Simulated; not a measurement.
## Electronic structure of BH$_{3}$O in real space

Input

```
crystal:
  periodic: [false, false, false]
  atoms:
    - { symbol: B, position_ang: [0.0, 0.0, 0.0] }
    - { symbol: H, position_ang: [0.7099, 0.0, 1.1951] }
    - { symbol: O, position_ang: [1.6038, 0.0, 0.1408] }
    - { symbol: H, position_ang: [1.9037, -0.9519, -0.0141] }
    - { symbol: H, position_ang: [-1.0305, 0.0, -0.595] }
basis:
  gaussian: { orbitals: def2-TZVP }
hamiltonian:
  xc: pbe
  dispersion: d4
relax:
  f_tol: 0.15
  max_steps: 25
  restrain:
    - { distance: [1, 2], at: 2.21, k: 30.0 }
    - { distance: [0, 1], at: 1.19, k: 30.0 }
    - { distance: [0, 2], at: 1.41, k: 30.0 }
output:
  orbitals: {}
```

Command:

```sh
dft run input.yaml --threads 1 --pin off --max-ram 2048MiB --backend cpu --events-out ev --progress --plain --runs-dir out
```

The fields are those of the run's last geometry, not of the input's.

Not at a stationary point (largest force 1.0 eV/Å).

Level of theory: RKS PBE-D4/def2-TZVP.

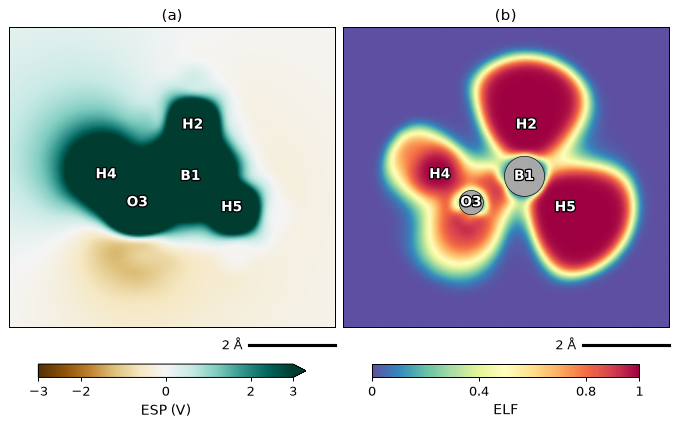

Figure 1. (a) electrostatic potential; (b) electron localisation function on the molecular plane. Grey discs cover the atomic cores in the ELF map.

Question: What do the fields say about this system?

Answer: The section cuts through B, H and O sites. B–O (1.38 Å): the ELF peaks at about 0.90 between the atoms: a short, strongly polar bond. O–H (0.97 Å): the ELF climbs to about 1 towards the hydrogen, as it does in any bond to H: an ordinary covalent bond to hydrogen. B–H (1.19 Å): the ELF climbs to about 1 towards the hydrogen (a covalent bond by its length). The ELF also peaks beside O3, away from the bonds: lone-pair regions. In this plane, outside the dense part of the molecule, the potential is most negative (−1.3 V) near O3.

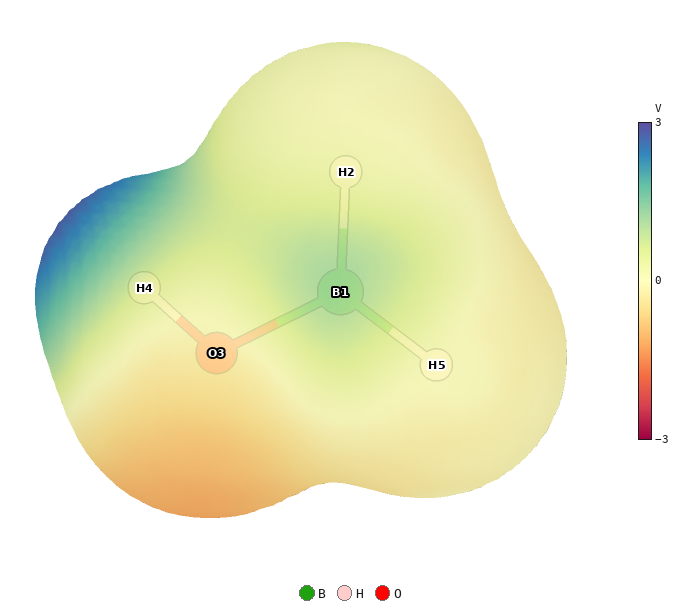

Figure 2. The molecular electrostatic potential painted on the density surface at 0.002 e/bohr³, seen across its widest extent; the colour scale runs from red (negative) to blue (positive).

Question: Where is the surface potential most negative and most positive?

Answer: The most negative region (about −1.2 V) lies over O3, the most positive (about +2.8 V) over H4. O3 is a likely acceptor of a hydrogen bond.

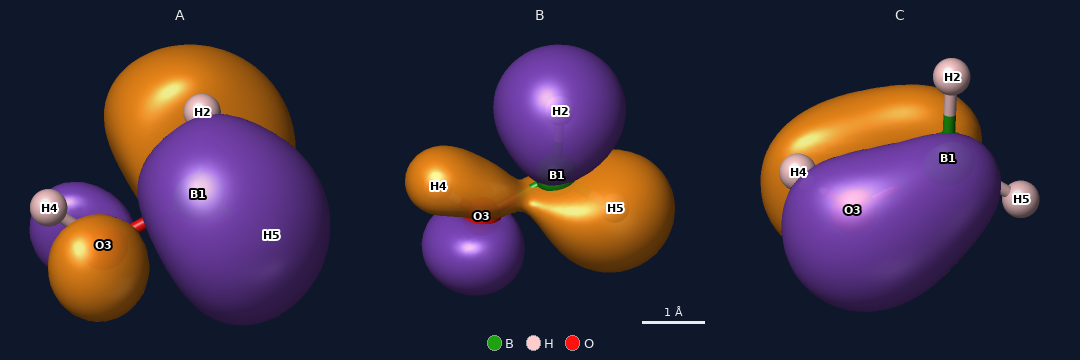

Figure 3. Three frontier orbitals at ±0.1 Å⁻³ᐟ² (orange and purple are the two phases), in no order.

Question: Which picture is the HOMO−1, the HOMO and the LUMO?

Answer: C is the HOMO−1 (−8.90 eV). Its weight (Hirshfeld) is mainly on O3 (about 75 %) and B1 (about 15 %); it changes sign across the molecular plane (π type). B is the HOMO (−7.49 eV). Its weight (Hirshfeld) is mainly on B1 (about 30 %), O3 (about 25 %), H2 (about 25 %) and H5 (about 20 %); it is symmetric in the molecular plane (an in-plane orbital: σ, lone-pair or in-plane π type). A is the LUMO (−1.56 eV). By Hirshfeld shares it lies mainly on B1 (about 65 %), O3 (about 15 %), H2 (about 10 %) and H5 (about 10 %); it changes sign across the molecular plane (π type).

Question: What is the HOMO–LUMO gap?

Answer: 5.93 eV between the orbital energies.

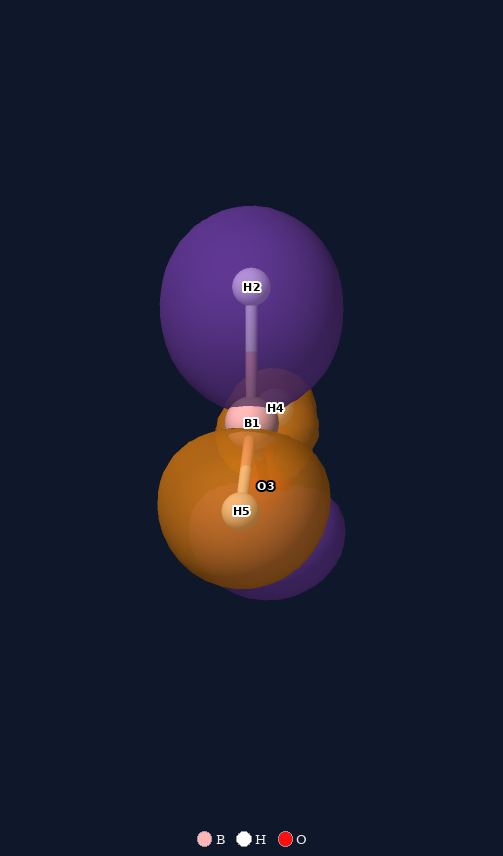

Figure 4. The HOMO at ±0.2 Å⁻³ᐟ² (orange and purple are the two phases), seen at an oblique angle.

Question: What is the character of this orbital?

Answer: It lies mainly on B1 (about 30 %), O3 (about 25 %), H2 (about 25 %) and H5 (about 20 %); it is symmetric in the molecular plane (an in-plane orbital: σ, lone-pair or in-plane π type). Its energy is −7.49 eV.

Run time: the PBE-D4/def2-TZVP relaxation behind this (5 atoms in its input) took 7.2 s of wall time on one thread of Intel Xeon Platinum 8488C (Sapphire Rapids), with a peak memory of 0.12 GiB. The host was shared with other jobs. The program was a development build.
